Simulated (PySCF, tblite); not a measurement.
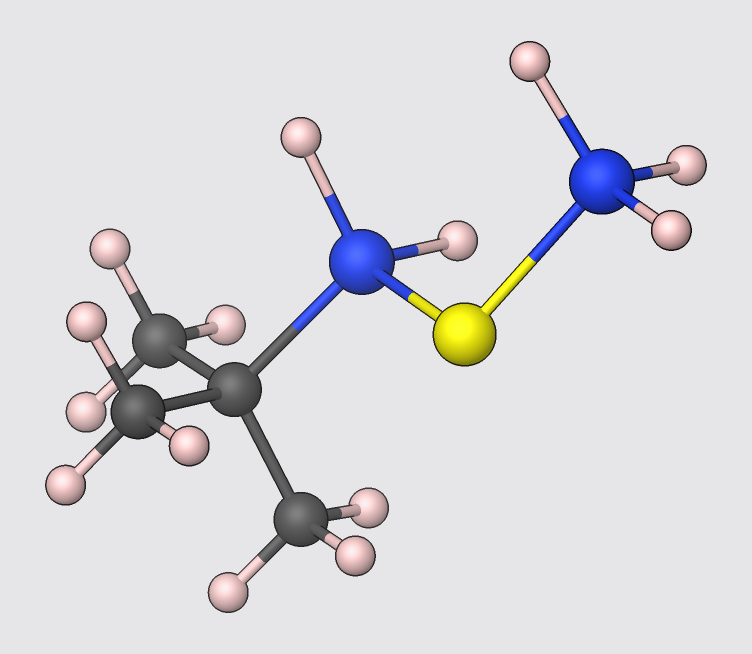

Ball-and-stick drawing of a structure. Colours: carbon dark grey, silicon blue, sulfur yellow, hydrogen pink.

Computed geometry: GFN2-xTB optimisation. A GFN2-xTB frequency run at this geometry shows a minimum.

> What is the molecular formula?

C4H14SSi2, 21 atoms: 4 carbon, 14 hydrogen, 1 sulfur and 2 silicon.

> Describe its rings.

It has no ring.

The parts below concern this one geometry. Atoms keep their numbers from picture to picture.

**Symmetry**

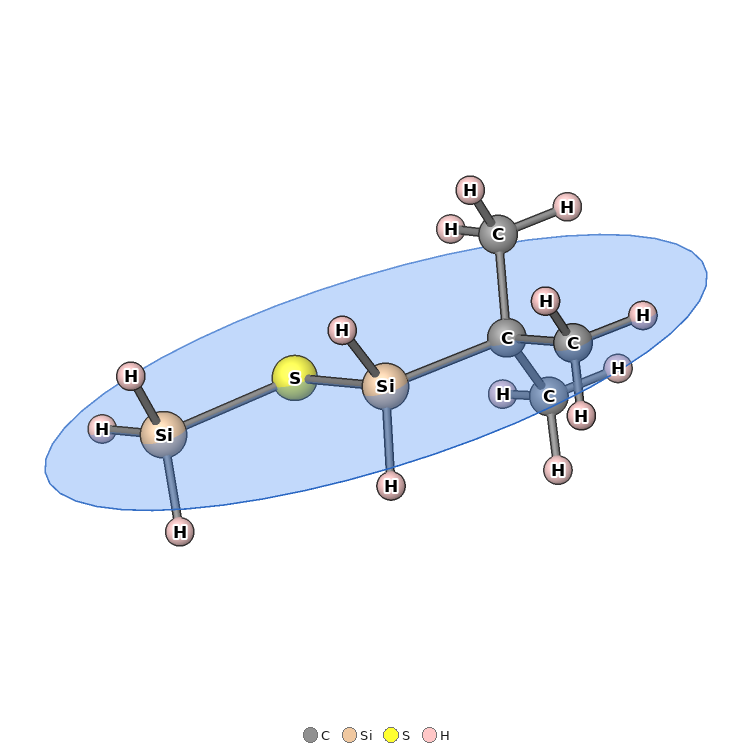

All proper rotation axes (lines) and mirror planes (discs) of the structure are drawn in. Depth is shown by fading: the farther an atom, the more it takes the colour of the background. A GFN2-xTB frequency run at this geometry shows a minimum.

> Name the symmetry elements and the point group.

It has 1 mirror plane. Point group Cs. The group has 2 operations. The geometry is achiral, and symmetry allows a dipole moment.

**NMR shielding**

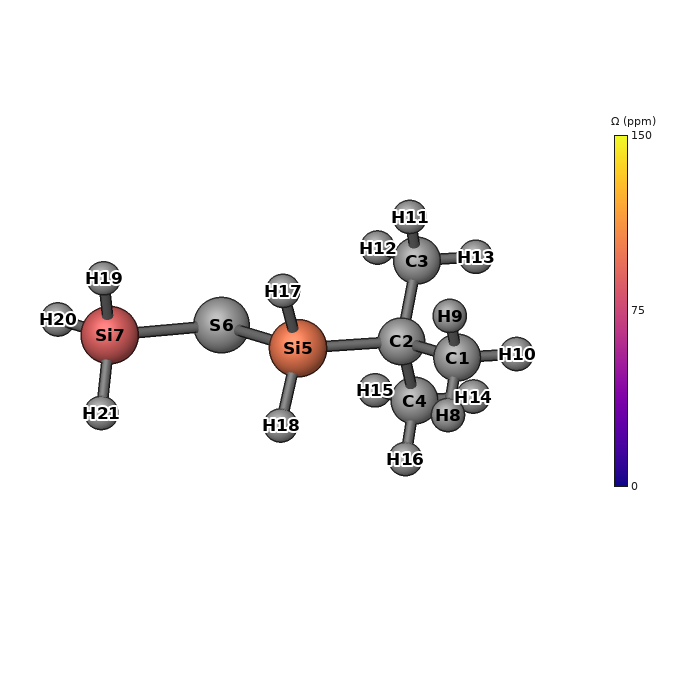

The Si atoms are coloured by the span of their shielding tensor. A GFN2-xTB frequency run at this geometry shows a minimum. Level of theory: GIAO PBE0/pcSseg-1 NMR shielding, non-relativistic, gas phase (PySCF 2.14.0). Principal shieldings σ11 ≤ σ22 ≤ σ33, span Ω = σ33 − σ11, skew κ = 3(σiso − σ22)/Ω.

> Which Si atom has the most anisotropic shielding?

Si5, with a span of 101 ppm.

Give the shielding tensors of the Si atoms.

```csv
atom,σ11,σ22,σ33,σiso,Ω,κ
Si5,316.7,347.0,417.4,360.3,100.7,0.40
Si7,368.3,398.2,457.6,408.0,89.3,0.33
```

Shieldings and span in ppm.

**Bond orders**

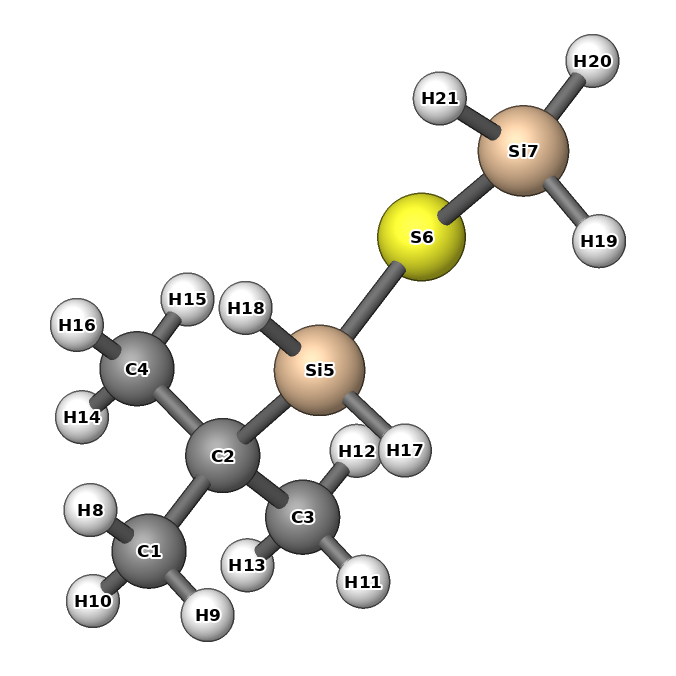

The thickness of each stick grows with its Mayer bond order. A GFN2-xTB frequency run at this geometry shows a minimum. Level of theory: PBE0/pcSseg-1 (PySCF 2.14.0).

List the Mayer bond orders of C1–C2, C1–H8, C1–H10, C2–C3, C2–Si5, C3–H13, C3–H12, C3–H11, Si5–S6, Si5–H17, S6–Si7, Si7–H20, Si7–H19 (one bond of each equivalent set).

```json
{"bond": "C1–C2", "Mayer order": "1.01", "length (Å)": "1.528"}
{"bond": "C1–H8", "Mayer order": "0.96", "length (Å)": "1.088"}
{"bond": "C1–H10", "Mayer order": "0.96", "length (Å)": "1.090"}
{"bond": "C2–C3", "Mayer order": "1.00", "length (Å)": "1.529"}
{"bond": "C2–Si5", "Mayer order": "0.88", "length (Å)": "1.909"}
{"bond": "C3–H13", "Mayer order": "0.96", "length (Å)": "1.090"}
{"bond": "C3–H12", "Mayer order": "0.96", "length (Å)": "1.088"}
{"bond": "C3–H11", "Mayer order": "0.96", "length (Å)": "1.089"}
{"bond": "Si5–S6", "Mayer order": "0.95", "length (Å)": "2.150"}
{"bond": "Si5–H17", "Mayer order": "0.92", "length (Å)": "1.463"}
{"bond": "S6–Si7", "Mayer order": "0.95", "length (Å)": "2.140"}
{"bond": "Si7–H20", "Mayer order": "0.95", "length (Å)": "1.452"}
{"bond": "Si7–H19", "Mayer order": "0.92", "length (Å)": "1.458"}
```

**Charges**

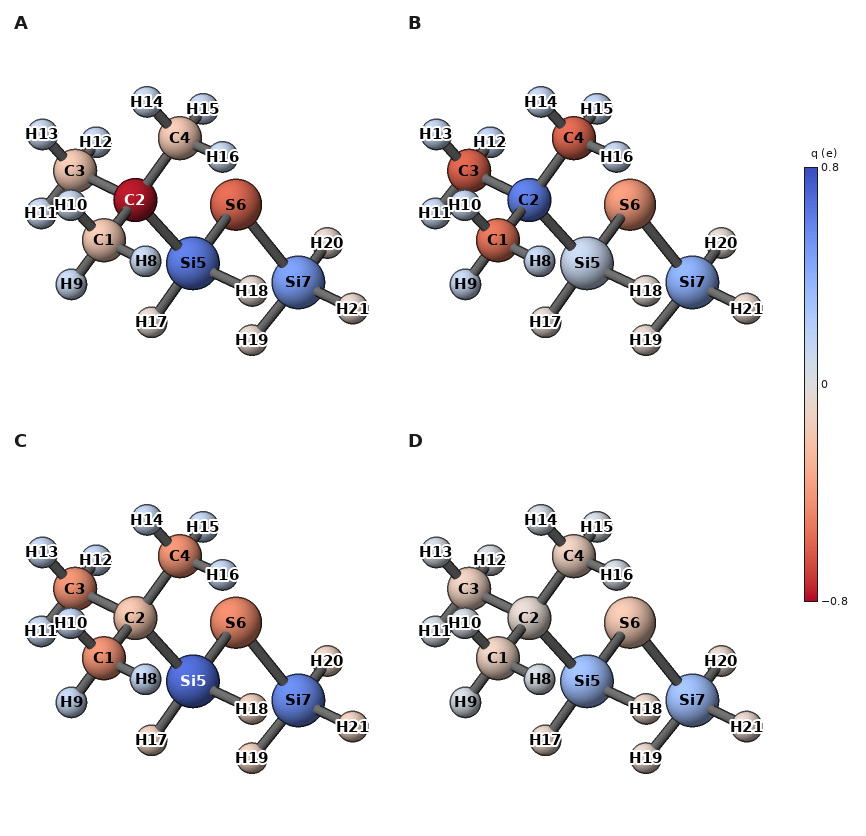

Atomic charges of one calculation by 4 schemes, on one colour scale. A GFN2-xTB frequency run at this geometry shows a minimum. Level of theory: PBE0/pcSseg-1 (PySCF 2.14.0).

> The schemes are ESP-fitted, Hirshfeld, IAO, Mulliken. Which panel shows which?

A Mulliken, B ESP-fitted, C IAO, D Hirshfeld.

List the charges (e), one line for each set of equivalent atoms.

```json
{"atom": "C1", "Mulliken": "−0.17", "ESP-fitted": "−0.52", "IAO": "−0.41", "Hirshfeld": "−0.12"}
{"atom": "C2", "Mulliken": "−0.77", "ESP-fitted": "0.61", "IAO": "−0.19", "Hirshfeld": "−0.05"}
{"atom": "C3, C4", "Mulliken": "−0.17", "ESP-fitted": "−0.58", "IAO": "−0.41", "Hirshfeld": "−0.12"}
{"atom": "Si5", "Mulliken": "0.61", "ESP-fitted": "0.11", "IAO": "0.67", "Hirshfeld": "0.31"}
{"atom": "S6", "Mulliken": "−0.56", "ESP-fitted": "−0.39", "IAO": "−0.45", "Hirshfeld": "−0.17"}
{"atom": "Si7", "Mulliken": "0.47", "ESP-fitted": "0.39", "IAO": "0.56", "Hirshfeld": "0.30"}
{"atom": "H8, H9", "Mulliken": "0.12", "ESP-fitted": "0.12", "IAO": "0.14", "Hirshfeld": "0.04"}
{"atom": "H10", "Mulliken": "0.11", "ESP-fitted": "0.13", "IAO": "0.14", "Hirshfeld": "0.04"}
{"atom": "H11, H16", "Mulliken": "0.12", "ESP-fitted": "0.13", "IAO": "0.14", "Hirshfeld": "0.04"}
{"atom": "H12, H15", "Mulliken": "0.13", "ESP-fitted": "0.15", "IAO": "0.14", "Hirshfeld": "0.03"}
{"atom": "H13, H14", "Mulliken": "0.11", "ESP-fitted": "0.14", "IAO": "0.14", "Hirshfeld": "0.04"}
{"atom": "H17, H18", "Mulliken": "−0.05", "ESP-fitted": "−0.04", "IAO": "−0.12", "Hirshfeld": "−0.08"}
{"atom": "H19, H21", "Mulliken": "−0.06", "ESP-fitted": "−0.07", "IAO": "−0.12", "Hirshfeld": "−0.07"}
{"atom": "H20", "Mulliken": "−0.06", "ESP-fitted": "−0.04", "IAO": "−0.10", "Hirshfeld": "−0.07"}
```

**Quadrupole coupling**

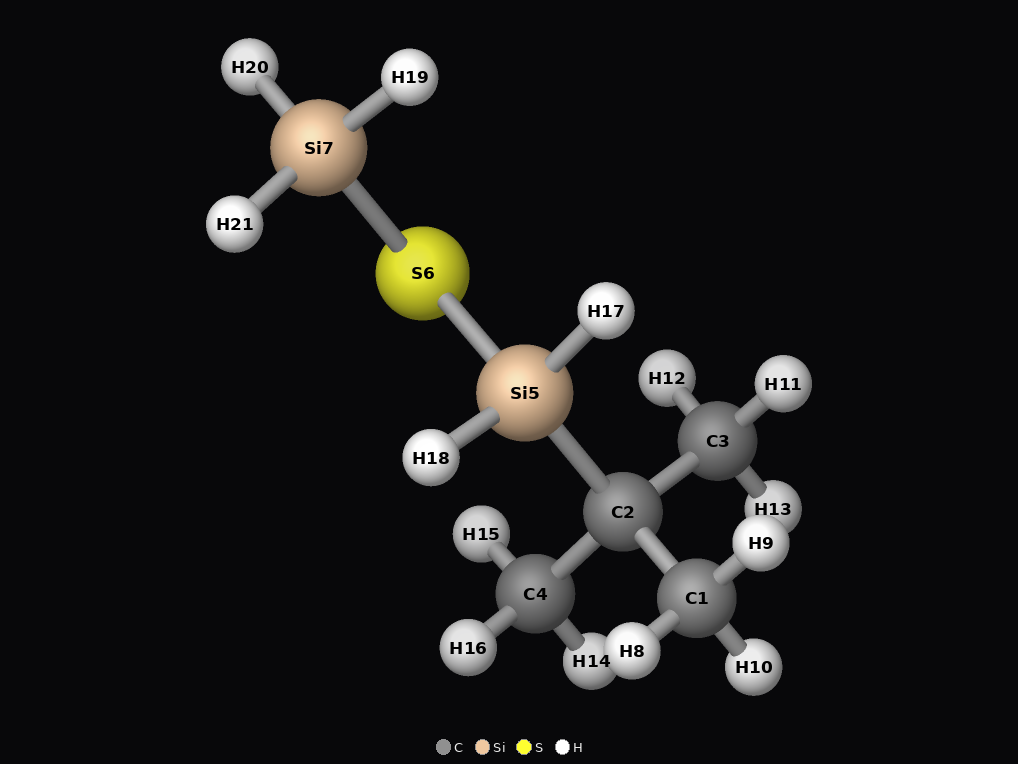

A GFN2-xTB frequency run at this geometry shows a minimum. Electric field gradients from the ground-state density, PBE0/pcSseg-1 (PySCF 2.14.0), non-relativistic apart from any core potentials.

Give the largest field-gradient component, the quadrupole coupling constant and the asymmetry for 33S at S6 (Q = −67.81 mb).

```csv
atom,V_zz (a.u.),e²qQ/h (MHz),η
S6,−1.667,26.6,0.65
```

Mulliken values depend strongly on the basis set and can even reverse the polarity of a bond. The geometry is semi-empirical. Around Si such bond lengths and angles can be off by a tenth of an ångström or more and by several degrees, and values that hang on the shape move with them.

Wall times with 21 atoms in the input: PBE0/pcSseg-1 NMR shielding in PySCF, 66 s, on one thread of Arm Neoverse N1. The hosts were shared, so the times are rough.
